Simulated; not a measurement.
InH₃: several calculations on one system

Part 1: Relaxation

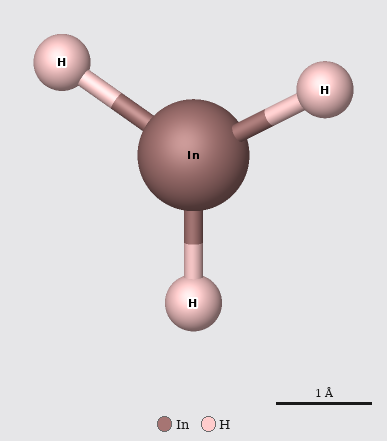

InH$_{3}$, before the constrained relaxation. A ball-and-stick model, seen at a tilt.

All numbers below come from RKS PBE0-D4/def2-TZVP.

The input:
```yaml
crystal:
  periodic: [false, false, false]
  atoms:
    - {symbol: In, position_ang: [0.013866, -0.015080, -0.005056]}
    - {symbol: H, position_ang: [0.388431, 1.412952, 0.632196]}
    - {symbol: H, position_ang: [-1.095589, -0.107258, -1.321445]}
    - {symbol: H, position_ang: [0.721766, -1.453951, 0.628025]}
basis:
  gaussian: {orbitals: def2-TZVP}
hamiltonian: {xc: pbe0, dispersion: d4}
relax: {f_tol: 0.005, max_steps: 200, constraints: [{distance: [0, 1]}]}
```

Run as
```bash
dft run in.yaml --threads 2 --pin off --events-out ev --progress --plain --max-ram 4352MiB
```

### Predict the outcome.

After 2 geometry steps the energy has fallen by 0.002 eV. Largest force component left free by the constraints: 0.055 eV/Å at the start, 0.0028 eV/Å at the end. The largest moves after the best rigid fit, 0.025 Å, are those of H3 and H4. Largest moves by element: H 0.025 Å, In 0.018 Å. Among the angles between lasting bonds that change: H3–In1–H4 120.0° → 117.4°. The run took 3.4 s on 2 threads of Arm Neoverse V2 (shared host).

Final geometry:

```xyz
4

In    0.0180    0.0006    0.0019
H     0.3925    1.4286    0.6392
H    -1.0887   -0.1311   -1.3167
H     0.7067   -1.4615    0.6093
```

Part 2: Relaxation

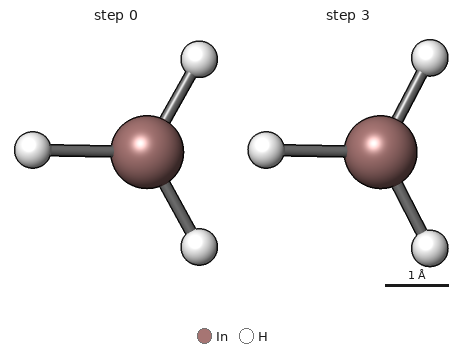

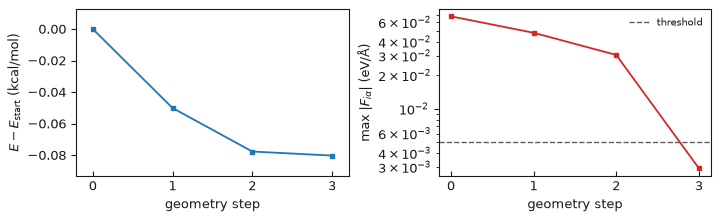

First and last geometry of a constrained relaxation of InH3, with the history of the run. Style: ball-and-stick. Shown from a free direction.

Method: RKS PBE0-D4/def2-TZVP. (held fixed: the distance between atoms 1 (In) and 2 (H), counting from 1; force threshold 0.005 eV/Å; at most 200 steps)

### What do the curves and the structures tell?

It converged. After 3 geometry steps the energy has fallen by 0.08 kcal/mol. The largest force component left free by the constraints goes from 0.068 to 0.0029 eV/Å. The largest moves after the best rigid fit, 0.033 Å, are those of H atoms. By element the largest moves are H 0.033 Å, In 0.023 Å. Bond angles that change, for instance: H–In–H 120.0° → 123.5°. The run took 4 s on 2 threads of Arm Neoverse V2, with other jobs on the host.

| step | E − E(0), kcal/mol | largest force component, eV/Å |
| --- | --- | --- |
| 0 | 0.00 | 0.0677 |
| 1 | -0.05 | 0.0482 |
| 2 | -0.08 | 0.0305 |
| 3 | -0.08 | 0.0029 |

Part 3: Scan

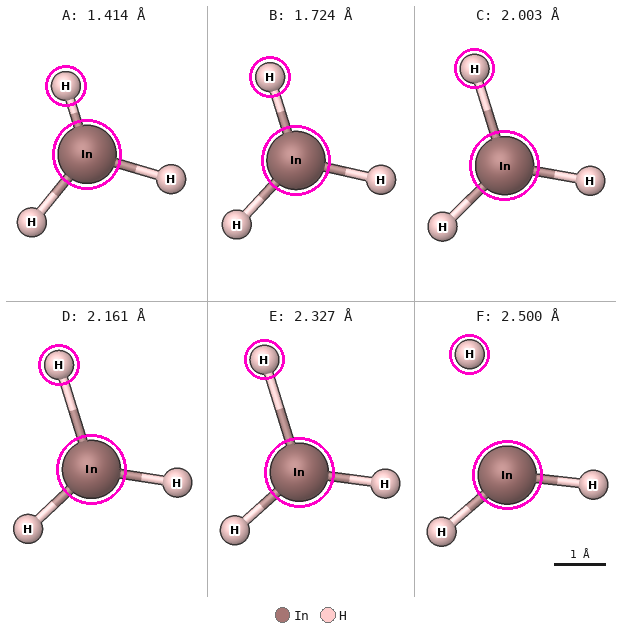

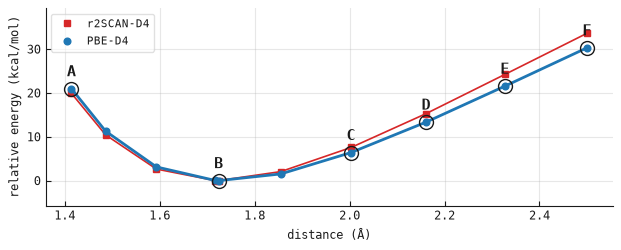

InH3: one In–H bond length is varied, with all other coordinates relaxed. The lettered frames are marked on the plot, at the values of PBE-D4. The picture is a ball-and-stick view, seen face on. The ringed atoms are those of the scanned coordinate.

Single-point energies from the program with PBE-D4, r2SCAN-D4 in the def2-TZVPP basis, on geometries relaxed under the constraint at PBE0-D4/def2-TZVP. Elements past krypton carry the basis set's effective core potentials. Energies are counted from the PBE0-D4/def2-TZVP minimum geometry at the same level.

> Read off the main features of the energy profile.

With PBE-D4: of the computed points the lowest is at the distance 1.724 Å, 0.0 kcal/mol. At the ends of the scan the energy is 21.0 kcal/mol (1.414 Å) and 30.3 kcal/mol (2.500 Å). The curvature at the lowest point is about 12 eV/Å² (1.9 mdyn/Å). The well is steeper on the short side, as for any bond. At 2.500 Å the levels give PBE-D4 30.3 kcal/mol, r2SCAN-D4 33.6 kcal/mol.

Part 4: Scan

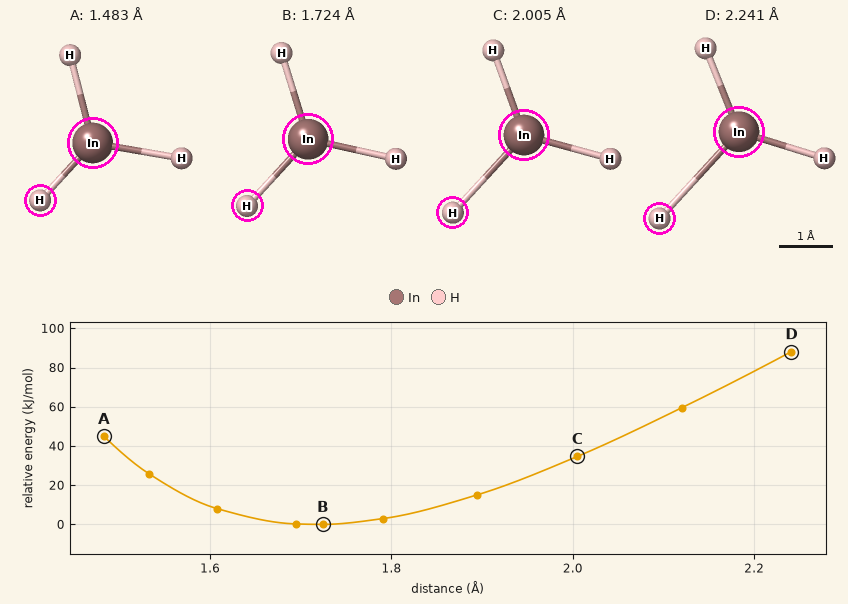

InH3: one In–H bond length is varied, with all other coordinates relaxed. The lettered frames are marked on the plot. A ball-and-stick model, seen at a tilt. The ringed atoms are those of the scanned coordinate.

Single-point energies from the program with wB97M-V in the def2-TZVPP basis, on geometries relaxed under the constraint at PBE0-D4/def2-TZVP. Elements past krypton carry the basis set's effective core potentials. Energies are counted from the PBE0-D4/def2-TZVP minimum geometry at the same level.

What does the scan show?

Answer. The lowest computed point lies at the distance 1.724 Å (0.0 kJ/mol). At the ends of the scan the energy is 44.9 kJ/mol (1.483 Å) and 88.1 kJ/mol (2.241 Å). The curvature at the lowest point is about 12 eV/Å² (2 mdyn/Å). The well is steeper on the short side, as for any bond.

The computed points:

```csv
distance (Å),relative energy (kJ/mol)
1.483,44.9
1.533,25.7
1.608,8.0
1.695,0.2
1.724,0.0
1.791,3.0
1.894,15.0
2.005,34.7
2.120,59.5
2.241,88.1
```
